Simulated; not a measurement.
# Single-point calculation of AlAs

System: AlAs (slab, 4 atoms in the cell).
Method: DFT PBE+D3(BJ), scalar-relativistic, plane waves, PAW, PAW set soft_1, no spin polarisation.

Figures and captions count atoms from 1; the log counts them from 0 in places.

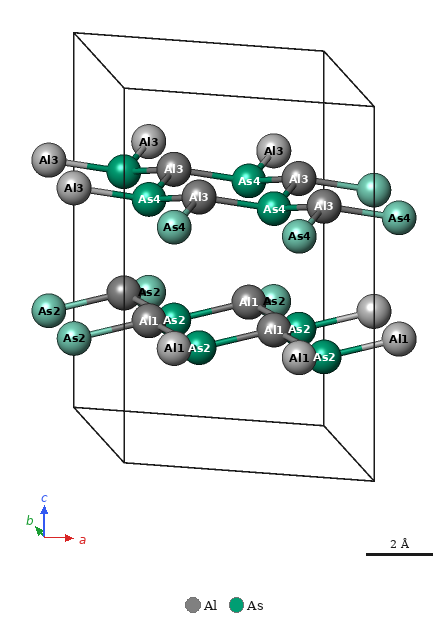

Fig. 1: The input geometry (ball-and-stick view of the 2 × 2 repeat of the cell, with the vacuum cut short, seen slightly off an axis; neighbours outside the cell are drawn fainter; atoms are numbered from 1 in the order of the input). An atom can appear more than once, as a periodic image.

**Input file**
```yaml
crystal:
  lattice:
    - [4.0381638196, 0.0, 0.0]
    - [-2.0190819098, 3.4971524524, 0.0]
    - [0.0, 0.0, 18.4172774201]
  atoms:
    - { symbol: Al, position: [0.3333333333, 0.6666666667, 0.269238422] }
    - { symbol: As, position: [0.6666666667, 0.3333333333, 0.2443357885] }
    - { symbol: Al, position: [0.6666666667, 0.3333333333, 0.4999260863] }
    - { symbol: As, position: [0.3333333333, 0.6666666667, 0.4750234527] }
basis:
  ecutwfc: 420
kpoints:
  mp_grid: { grid: [9, 9, 1] }
hamiltonian:
  xc: pbe
  pseudopotentials: { kind: paw, paw: { folder: soft_1 } }
  dispersion: d3bj
scf:
  occupations: { method: gaussian, width: 0.05 }
output:
  forces: true
  eigenvalues: true
  write_density: true
  write_potential: true
  elf: true
  volumetric_format: npy
efield:
  axis: 3
  dipole_correction: true
  ramp_width: 0.04
```

Command:
```bash
dft run input.yaml --threads 1 --pin off --max-ram 3072MiB --backend cpu --events-out ev --progress --plain --runs-dir out
```

**The program's output**
```
Engine: dft, x86_64-unknown-linux-gnu
Pseudopotentials: kind: paw
Pseudopotential: Al, paw, valence charge 3, recommended cutoff 420 eV (normal), [file]
Pseudopotential: As, paw, valence charge 15, recommended cutoff 420 eV (normal), [file]
Functional definition: PBE
  parameter kappa = 0.804
  parameter beta = 0.06672455060314922
  exchange = pbe_x(kappa = kappa, mu = beta*pi^2/3)
  correlation = pbe_c(beta = beta)
Crystal: 4 atoms, lattice volume = 260.090 Å³
Basis set: ecut = 420 eV, 5125 PW (Γ), exchange–correlation on 54×54×250 points (8 copies of the dense FFT grid, shifted against one another)
Bands: 22, of which v1, the nominal top of the filled ones, is band 18 counted from 1 (17 counted from 0)
Symmetry: 6 space group operations
Space group: P3m1 (ITA 156), of the structure as read, at distance tolerance 6.4e-5 Å
k-points: 12 of 81 (time reversal used)
Non-local potential: Al, projectors of the file, l = 0: 2, l = 1: 2, l = 2: 1
Non-local potential: As, projectors of the file, l = 0: 2, l = 1: 2, l = 2: 3, l = 3: 1
PAW form: soft (Blöchl's): semilocal exchange-correlation on the pseudo side does not see the compensation charge
PAW one-centre angular grid: Al, 110 points (default); XC on 64 Gauss nodes
PAW one-centre angular grid: As, 590 points (default); XC on 64 Gauss nodes
Initial density: superposition of atomic densities (neutral atoms: chi_scale 0, normalization atom)
Initial wavefunctions: pseudopotential atomic-orbital guess
Functional: x = pbe(κ = 0.804, μ = 0.2195149727645171), c = pbe(β = 0.06672455060314922)
SCF iter   1: F=—  HF=-10788.926661 eV  |F-HF|=—  |Δ(HF+E_count)|=         —  Δρ=2.53e-2  dr2=3.32e0  ethr=3.10e-3  p=-0.000 e·Å  D=-2.72e-8 V/Å  ΔV_dip=0.00 eV  dr2_dipole=3.20e-1  V_vac-E_F(+/−)=5.94/5.94 eV  ⟨swp⟩=7.4  Hψ=1415  notcnv=0
efield: sawtooth ramp at fractional position 0.8521 (placed from the atoms, in the widest stretch of the axis that holds none; the zero of the levels goes with the place), width 0.0400; the density the first Hamiltonian is built on has a dipole p = -0.000 e·Å; the dipole correction subtracts the counter field D = -2.72e-8 V/Å, which shifts the + side's vacuum level by +0.00 eV against the − side's; the planar-averaged density in the ramp window peaks in size at 2.7e-7 e/Å³
preconditioner: auto → Resta (q_TF=auto, 1.962 Å⁻¹)  ε∞=2.3  [insulator: Δε(μ)=1.938 eV  Ē_g=7.986 eV  σ=0.050 eV  W_gap=1.00  n_scr=40 (ndim 8)  ℏωp=9.2 eV  f_vac=0.515  D(μ)=0.00/eV (n_scr^D=0)  ε∞_Penn≈2.3  vacuum switching on, ρ_ref=4.6e-3 e/Å³]
SCF iter   2: F=—  HF=-10788.149468 eV  |F-HF|=—  |Δ(HF+E_count)|=   7.77e-1  Δρ=1.17e-2  dr2=5.31e-1  ethr=3.10e-3  p=0.219 e·Å  D=1.52e-1 V/Å  ΔV_dip=-2.80 eV  dr2_dipole=7.86e-2  V_vac-E_F(+/−)=3.57/6.38 eV  ⟨swp⟩=3.2  Hψ=540  notcnv=0
SCF iter   3: F=—  HF=-10788.047279 eV  |F-HF|=—  |Δ(HF+E_count)|=   1.02e-1  Δρ=6.05e-3  dr2=1.64e-1  ethr=1.47e-3  p=0.103 e·Å  D=7.13e-2 V/Å  ΔV_dip=-1.31 eV  dr2_dipole=3.01e-2  V_vac-E_F(+/−)=4.05/5.36 eV  ⟨swp⟩=3.0  Hψ=473  notcnv=0
SCF iter   4: F=—  HF=-10788.020405 eV  |F-HF|=—  |Δ(HF+E_count)|=   2.69e-2  Δρ=1.22e-3  dr2=6.87e-3  ethr=4.55e-4  p=0.160 e·Å  D=1.11e-1 V/Å  ΔV_dip=-2.05 eV  dr2_dipole=1.80e-3  V_vac-E_F(+/−)=3.37/5.41 eV  ⟨swp⟩=3.8  Hψ=407  notcnv=0
SCF iter   5: F=—  HF=-10788.021576 eV  |F-HF|=—  |Δ(HF+E_count)|=   1.17e-3  Δρ=4.61e-4  dr2=8.94e-4  ethr=1.91e-5  p=0.147 e·Å  D=1.02e-1 V/Å  ΔV_dip=-1.89 eV  dr2_dipole=2.18e-5  V_vac-E_F(+/−)=3.38/5.27 eV  ⟨swp⟩=2.1  Hψ=593  notcnv=0
SCF iter   6: F=—  HF=-10788.021811 eV  |F-HF|=—  |Δ(HF+E_count)|=   2.35e-4  Δρ=1.75e-4  dr2=1.20e-4  ethr=2.48e-6  p=0.148 e·Å  D=1.03e-1 V/Å  ΔV_dip=-1.90 eV  dr2_dipole=4.40e-6  V_vac-E_F(+/−)=3.37/5.27 eV  ⟨swp⟩=2.0  Hψ=480  notcnv=0
SCF iter   7: F=—  HF=-10788.021944 eV  |F-HF|=—  |Δ(HF+E_count)|=   1.33e-4  Δρ=5.95e-5  dr2=4.46e-5  ethr=3.33e-7  p=0.149 e·Å  D=1.04e-1 V/Å  ΔV_dip=-1.91 eV  dr2_dipole=5.44e-7  V_vac-E_F(+/−)=3.35/5.26 eV  ⟨swp⟩=2.5  Hψ=390  notcnv=0
SCF iter   8: F=—  HF=-10788.021884 eV  |F-HF|=—  |Δ(HF+E_count)|=   5.94e-5  Δρ=1.86e-5  dr2=1.50e-6  ethr=1.24e-7  p=0.149 e·Å  D=1.04e-1 V/Å  ΔV_dip=-1.91 eV  dr2_dipole=2.10e-7  V_vac-E_F(+/−)=3.35/5.26 eV  ⟨swp⟩=2.0  Hψ=420  notcnv=0
SCF iter   9: F=—  HF=-10788.021886 eV  |F-HF|=—  |Δ(HF+E_count)|=   1.41e-6  Δρ=4.15e-6  dr2=1.06e-7  ethr=4.17e-9  p=0.149 e·Å  D=1.04e-1 V/Å  ΔV_dip=-1.91 eV  dr2_dipole=2.35e-8  V_vac-E_F(+/−)=3.35/5.26 eV  ⟨swp⟩=2.5  Hψ=390  notcnv=0
SCF iter  10: F=-10788.021886 eV  HF=-10788.021886 eV  |F-HF|=9.76e-9  |Δ(HF+E_count)|=   1.91e-7  Δρ=1.17e-6  dr2=7.31e-9  ethr=2.78e-10  p=0.149 e·Å  D=1.04e-1 V/Å  ΔV_dip=-1.91 eV  dr2_dipole=4.99e-10  V_vac-E_F(+/−)=3.35/5.26 eV  ⟨swp⟩=12.2  Hψ=2044  notcnv=0
SCF 1 converged in 10 iterations: F = -10788.021886 eV  dr2 = 7.31e-9
  greatest PAW one-centre occupation: 0.999 electrons in one spin orbital (limit 2), on the As atom at site 3 (counted from 0), in its partial waves of l = 2
```

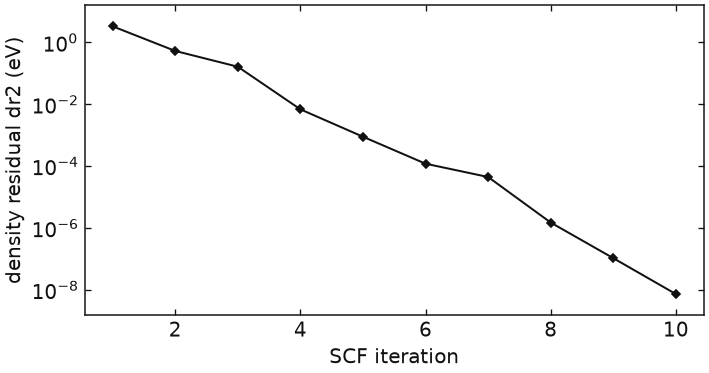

Fig. 2: Convergence of the self-consistent field: density residual dr2 against the SCF iteration. The residual falls at every step.

```
SCF converged after 10 iterations
Free energy (F): -10788.021886 eV
Harris-Foulkes:  -10788.021886 eV  (|F-HF|=9.76e-9)
Internal energy: -10788.021886 eV  (E = F + TS)
E sigma→0 (E₀):  -10788.021886 eV
Fermi energy:    -0.396815 eV
Dipole field:    D = 0.103823 V/Å  (p = 0.149230 e·Å, saw-weighted, corrected)
Work function:   Φ+ = 3.3467 eV   Φ− = 5.2588 eV
Levels:          The Fermi level and band energies are counted from a zero that moves with the ramp; work functions are not
--- Per-component energies (eV) ---
  E_band       = -797.591004
  E_kinetic    = 236.982110
  E_local      = -14150.856037  (includes V_loc(G=0)·N_el)
  E_nonlocal   = -766.074182
  E_hartree    = 7157.778545
  E_xc         = -213.601579
  E_vxc        = -202.192148  (∫ρ·V_xc dr)
  E_paw        = -4965.737485  (= ΣΔE_a)
  E_vpaw       = -231.595790  (= ΣTr[D̂ρ^β])
  E_aug_tail   = -0.000017  (compensation charges beyond the density's cutoff)
  E_efield     = 0.007747  (sawtooth field / dipole correction)
  E_vefield    = 0.586902  (∫n·V_field dr)
  E_ewald      = 1914.186485
  E_disp       = -0.707473  (pairwise vdW)
  E_smearing   = -0.000000  (= −TS)
  E_closure    = 0.000000  (closes the sum)
  Σ components = -10788.021886   (vs F -10788.021886, Δ=0.00e0)
--- Forces (eV/Å), atoms counted from 1 ---
  atom   1  Al     0.00000000    -0.00000000     0.21464140
  atom   2  As     0.00000000     0.00000000     0.02854012
  atom   3  Al     0.00000000     0.00000000    -0.11941536
  atom   4  As     0.00000000    -0.00000000    -0.12378209
  max |Σ_I F_I| component: 1.59e-5 eV/Å
--- Band table (eV; the first three rows and the last of 12) ---
  k-point 0: bands = ["-36.0511", "-36.0511", "-36.0200", "-36.0192", "-36.0192", "-34.9531", "-34.9531", "-34.9145", "-34.9145", "-34.9128", "-12.7242", "-11.6310", "-4.1469", "-2.6319", "-2.3713", "-2.3713", "-1.2862", "-1.2862", "0.0536", "1.0638", "1.9643", "2.9486"]
  k-point 1: bands = ["-36.0512", "-36.0510", "-36.0199", "-36.0193", "-36.0192", "-34.9531", "-34.9529", "-34.9145", "-34.9145", "-34.9127", "-12.6256", "-11.5322", "-4.0930", "-3.2872", "-2.5509", "-2.5423", "-2.0684", "-1.4576", "0.6642", "1.6895", "2.2333", "2.8616"]
  k-point 2: bands = ["-36.0512", "-36.0506", "-36.0197", "-36.0194", "-36.0192", "-34.9532", "-34.9526", "-34.9146", "-34.9145", "-34.9124", "-12.3492", "-11.2553", "-4.8708", "-3.9096", "-3.3748", "-2.9075", "-2.0267", "-1.8234", "0.9592", "1.7119", "2.3041", "3.3448"]
  k-point 11: bands = ["-36.0506", "-36.0504", "-36.0195", "-36.0195", "-36.0191", "-34.9526", "-34.9523", "-34.9148", "-34.9147", "-34.9118", "-11.4333", "-10.3373", "-6.7429", "-5.6842", "-5.0424", "-3.9596", "-1.9983", "-0.8492", "0.3980", "1.5716", "2.9598", "4.2894"]
```

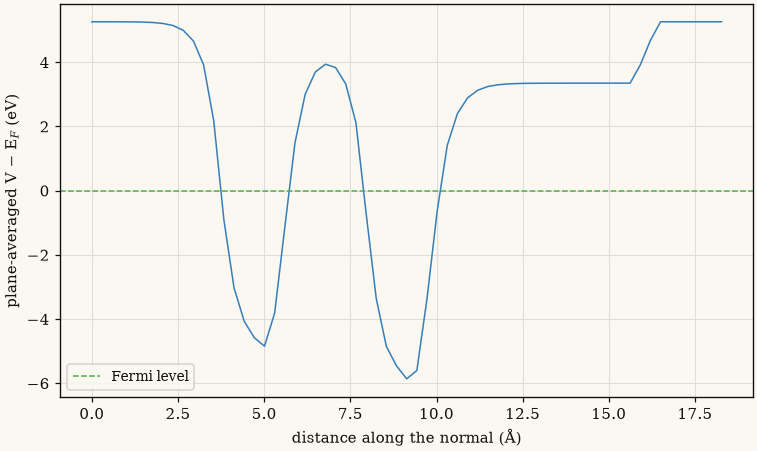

Fig. 3: Plane average of the electrostatic potential energy of an electron across the cell, from the Fermi level. The vacuum level lies 3.35 eV above the Fermi level on the upper side and 5.26 eV on the lower.

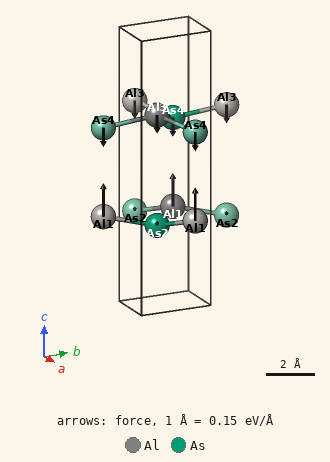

Fig. 4: Forces on the atoms as black arrows (ball-and-stick view of the cell of the calculation, with the vacuum cut short, seen slightly off an axis; neighbours outside the cell are drawn fainter; atoms are numbered from 1 in the order of the input). The largest act on Al1 (0.21 eV/Å); As4 (0.12 eV/Å); Al3 (0.12 eV/Å). The geometry is not a stationary point of this energy.

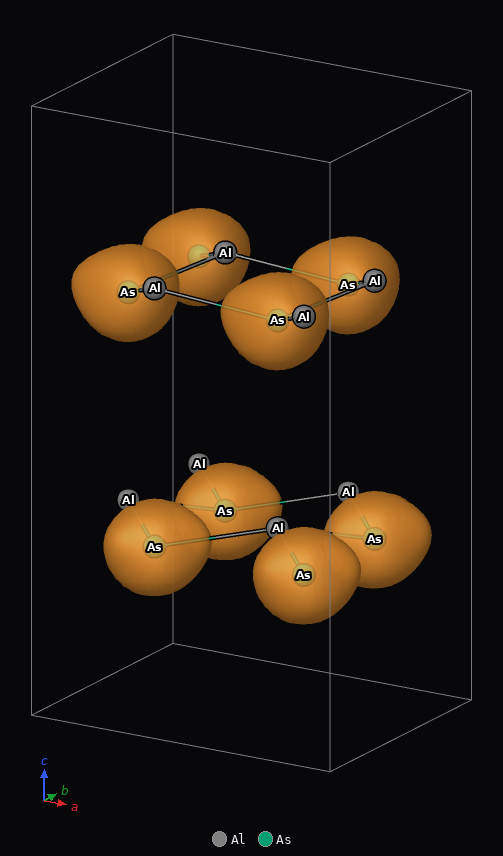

Fig. 5: Isosurface of the valence pseudo-density at 0.6 e/Å³ (orange), seen slightly off an axis. Sticks mark near contacts. At this value the density breaks into separate islands; it holds about 65 % of the electrons treated as valence. It is pinched off along the Al–As (2.38 Å) contacts. On the grid the lowest density along these lines, outside the cores, is 0.41 e/Å³ (Al–As, 2.38 Å). The fields are those of the smooth PAW valence density.

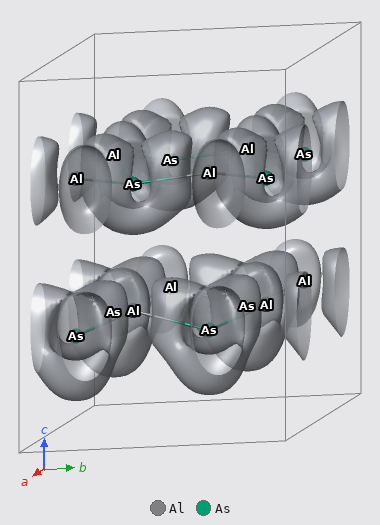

Fig. 6: Isosurface of the ELF at 0.65 (grey), seen slightly off an axis. Core shells and regions of very low density are left out. Sticks mark near contacts. Profiles from the grid: Al–As (2.38 Å): the ELF peaks at about 0.90 between the atoms (a shared electron pair).

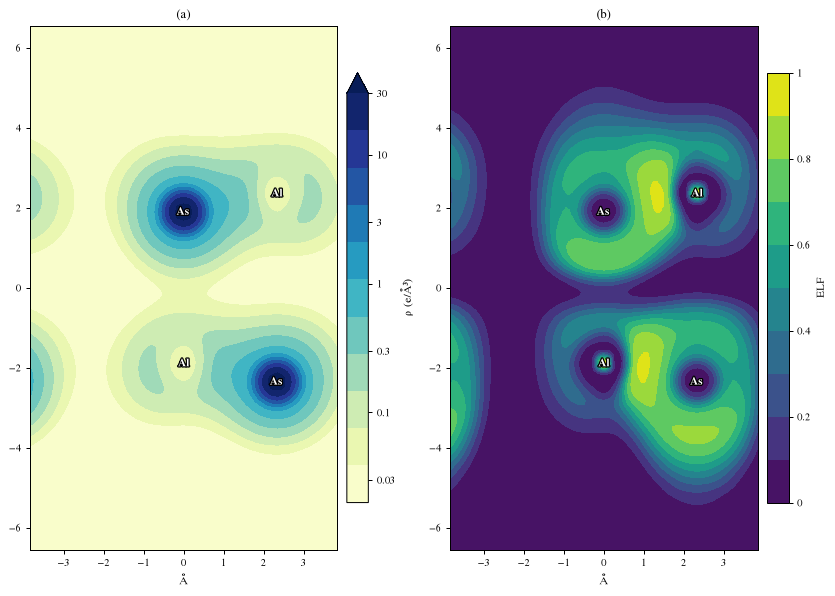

Fig. 7: (a) valence pseudo-density; (b) electron localisation function on the (110) plane of the calculation cell, a cut from vacuum to vacuum. Al–As (2.38 Å): ρ at the midpoint is about 0.52 e/Å³; the ELF peaks at about 0.90 between the atoms, which marks a covalent bond. The density dies away to nearly zero in the vacuum.

**Key numbers**

```csv
quantity,value
outcome,converged
electrons treated,36
free energy,−10788.0219 eV
"work function, top face",3.35 eV
"work function, bottom face",5.26 eV
Fermi energy,−0.397 eV
gap on the k-point mesh,0.90 eV
work function (upper face),3.35 eV
largest force (length of the vector),0.215 eV/Å
hardware,"1 thread of Intel Xeon @ 2.50GHz (Skylake/Cascade Lake), 32 GiB of memory available, shared host"
wall time,15 s
peak memory,0.44 GiB
```
